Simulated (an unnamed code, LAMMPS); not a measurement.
# Molecular dynamics of glassy 40SiO2-28Al2O3-16Li2O-16SrO (mol %) (85 atoms), part 2 of 4

Wanted: a short trajectory of glassy 40SiO2-28Al2O3-16Li2O-16SrO (mol %) (85 atoms) with its pair distributions.

unnamed code; Kohn-Sham DFT, revPBE, PAW (set soft_2), plane waves.

The cell: 10 Si, 14 Al, 8 Li, 4 Sr and 49 O. The quench rate of 6 K/ps far exceeds what a furnace or splat quench reaches. The network of bonds at the start is that of the classical potential that made the cell. Only the Γ point is sampled, in a cell whose shortest periodic width is 10 Å.

So far: Set-up; Making the structure; Dynamics at 300 K.

## Step 3: Dynamics at 300 K (continued)

Rows from the run:

```csv
time (fs),T (K),potential (meV/atom)
0.0,296,0.0
13.0,353,-9.0
27.0,292,-0.6
40.0,306,2.7
53.0,323,-1.5
67.0,292,2.4
80.0,317,-4.2
93.0,307,-3.2
107.0,309,-2.9
120.0,313,-4.9
133.0,303,-3.5
147.0,302,-5.2
160.0,267,-3.9
173.0,285,-7.8
187.0,301,-10.5
200.0,257,-5.4
```

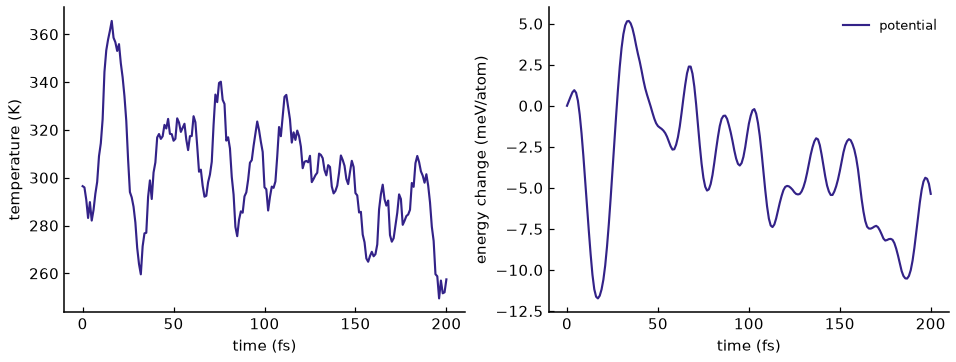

Temperature and energies against time.

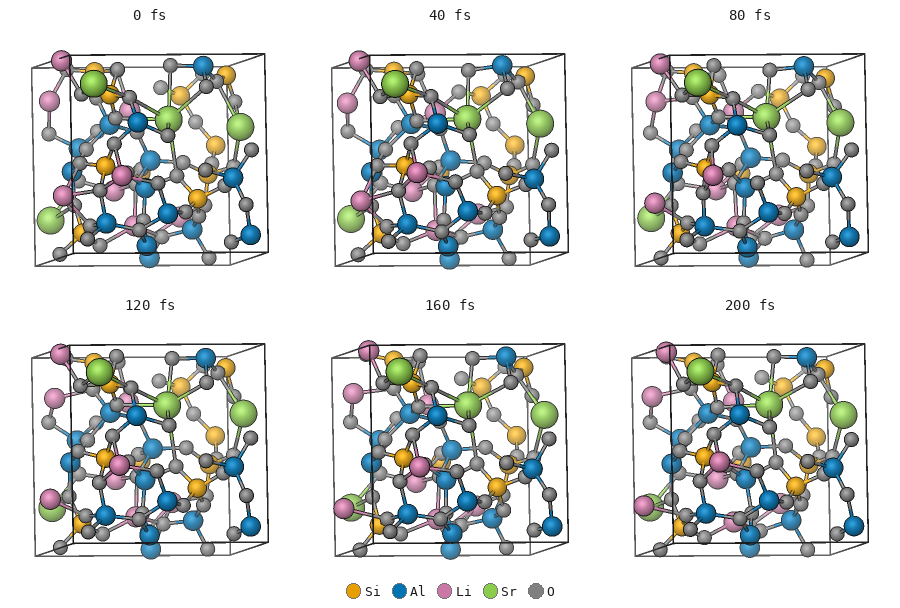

6 frames of the run.

Mean square displacement from the first frame to the last: Si 0.025 Å², Al 0.024 Å², Li 0.36 Å², Sr 0.063 Å², O 0.056 Å².

Mean square displacement against time lag:

```csv
time lag (fs),Al (Å²),Li (Å²),O (Å²),Si (Å²),Sr (Å²)
1.0,2.4e-5,1.2e-4,4.7e-5,2.7e-5,1.1e-5
9.0,0.00180,0.00952,0.00345,0.00196,8.7e-4
17.0,0.00538,0.0306,0.0102,0.00562,0.00304
29.0,0.0108,0.0708,0.0205,0.0103,0.00850
38.0,0.0136,0.0985,0.0266,0.0127,0.0140
46.0,0.0153,0.118,0.0310,0.0144,0.0195
54.0,0.0165,0.133,0.0343,0.0160,0.0253
62.0,0.0180,0.146,0.0368,0.0173,0.0311
71.0,0.0199,0.162,0.0392,0.0183,0.0375
83.0,0.0221,0.189,0.0428,0.0195,0.0455
91.0,0.0229,0.209,0.0448,0.0199,0.0504
100.0,0.0233,0.230,0.0463,0.0198,0.0554
```

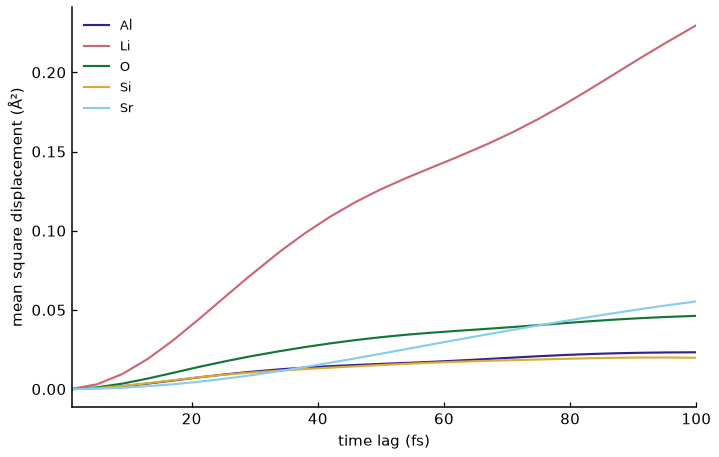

Mean square displacement, plotted against time lag.

Over the second half of 200 fs the temperature averages 294 K with swings of 18 K r.m.s. From first frame to last Li has the largest mean square displacement, 0.36 Å² at the end; the farthest move is 1.51 Å. The run spans 0.20 ps, too short for its means to be equilibrium values.

## Step 4: Local order late in the run

The g(r) is a mean over the second half; what follows it is taken at the last frame.

Density 2.79 g/cm³, 12.96 Å³ an atom.

Mean of 14 frames. Pair distribution functions g(r), in bins of 0.2 Å:

```csv
r (Å),total,O-O,O-Al,O-Si,O-Li,O-Sr,Al-Al
1.50,0.20,0.00,0.00,1.47,0.00,0.00,0.00
1.70,3.17,0.00,7.97,11.75,0.68,0.00,0.00
1.90,0.98,0.00,3.33,0.00,3.15,0.00,0.00
2.10,0.32,0.00,0.01,0.00,2.96,0.00,0.00
2.30,0.21,0.00,0.03,0.00,1.27,1.15,0.00
2.50,0.63,0.94,0.08,0.00,0.73,3.18,0.00
2.70,1.42,3.24,0.08,0.03,0.38,2.21,0.08
2.90,1.20,2.19,0.12,0.08,0.73,0.93,1.23
3.10,1.11,1.27,0.54,0.29,0.48,0.17,2.55
3.30,0.99,1.01,0.45,0.58,0.71,0.39,3.13
3.50,0.82,0.74,0.94,0.81,1.27,0.90,0.16
3.70,1.06,0.74,1.40,1.45,1.23,1.21,0.16
3.90,1.10,0.57,1.60,1.66,1.54,1.27,1.21
4.10,1.10,0.59,1.56,1.76,1.11,0.75,1.29
4.30,1.08,0.63,1.76,1.87,1.02,0.48,0.33
4.50,0.97,0.74,1.47,1.24,1.27,0.93,0.25
4.70,0.93,1.08,0.71,0.74,1.04,1.44,1.07
4.90,0.93,1.19,0.68,0.53,0.70,1.44,1.01
5.10,1.04,1.54,0.61,0.50,0.72,1.51,1.03
```

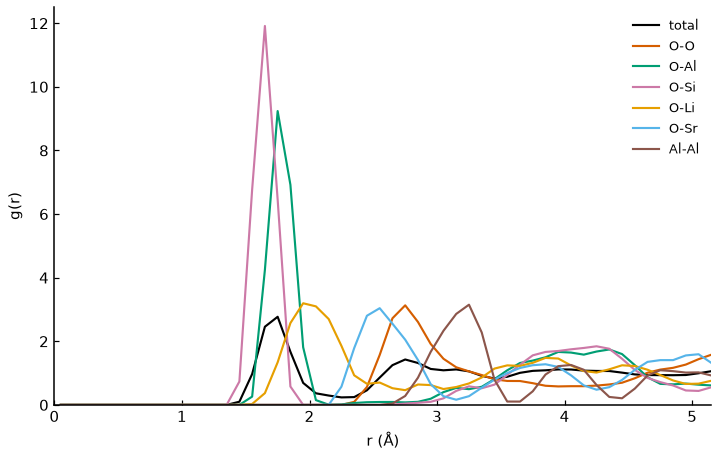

Pair distribution functions, lightly smoothed.

Bonds by pair of elements; cutoffs follow the first minimum of g(r), held within bounds set by covalent radii, and pairs that aren't listed don't count as bonded:

```csv
pair A-B,cutoff (Å),bonds,mean length (Å),spread (Å),shortest (Å),B about A,A about B
O-Al,2.19,56,1.79,0.055,1.66,1.14,4
O-Si,2.12,40,1.65,0.043,1.56,0.816,4
O-Li,2.43,29,2.03,0.146,1.75,0.592,3.62
O-Sr,3.18,24,2.65,0.188,2.33,0.49,6
```

The cutoff for O-Li falls short of the minimum of g(r), so counts run low and odd coordinations can be artefacts.

How many atoms have how many bonded neighbours:

```csv
element,mean,2,3,4,5,6,7
Al,4,0,0,14,0,0,0
Li,3.62,0,4,3,1,0,0
O,3.04,8,31,10,0,0,0
Si,4,0,0,10,0,0,0
Sr,6,0,0,0,1,2,1
```

Bond angles (no mean is given where the spread exceeds 20°):

```csv
angle,count,mean (°),spread (°)
O-Al-O,84,109,9.5
O-Sr-O,61,-,-
O-Si-O,60,109,6
O-Li-O,40,108,19.4
Al-O-Li,35,106,15.1
```

Oxygen atoms by the number of network formers (Si, P, Ge, B, Al, As, Ga) bound to them:

```csv
network formers bound to O,O atoms,per cent
0,0,0
1,4,8.2
2,43,87.8
3,2,4.1
```

Network units: each former by its oxygen neighbours and how many of them bridge to another former:

```csv
former,O neighbours,bridging O,atoms
Si,4,3,3
Si,4,4,7
Al,4,3,1
Al,4,4,13
```

Bond length by coordination (bonds to H left out):

```csv
element,coordination,atoms,mean bond length (Å)
Li,3,4,1.97
Li,4,3,2.05
Li,5,1,2.13
O,2,8,1.69
O,3,31,1.92
O,4,10,2.08
Sr,5,1,2.55
Sr,6,2,2.69
Sr,7,1,2.65
```

Rings of the network by King's shortest-path rule, up to 12 atoms, one path for each pair of neighbours; H, halogens, alkali and alkaline-earth atoms are left out, and the last column divides by all other atoms, bonded or not:

```csv
ring size (atoms),rings,per network atom
6,1,0.014
8,5,0.068
10,10,0.137
12,12,0.164
```

First main peaks of g(r), for some of the pairs, lie near 2.7 Å (O-O), 1.8 Å (O-Al), 1.6 Å (O-Si), 2.0 Å (O-Li), 2.5 Å (O-Sr) and 3.2 Å (Al-Al). The O-Al-O angle averages 109° with a spread of 10°. 88 % of the oxygens bridge two formers (Si and Al) and 8 % are non-bridging; 4 % join three. The commonest Al unit has 4 oxygens, 4 of them shared with other formers (13 of 14 atoms). Rings of 12 atoms are the most common (43 % of those counted); sizes run from 6 to 12, where the search stops.

The run (unnamed code, dynamics of 200 steps, revPBE, Sr4Li8Al14Si10O49, 85 atoms, k-mesh 1×1×1, cutoff 420 eV) took 18 min on 4 threads of Arm Neoverse V2, shared host.

(Continued in part 3 of 4.)

[Logs are printed without paths, hosts, clocks, repeated set-up lines and the standing remarks that a program may print on its own settings, such as how far it seeks lower states.]

[Hosts, paths, dates, database ids (printed as entryN), source tags and the programs' standing remarks are cut or masked in the printed files.]
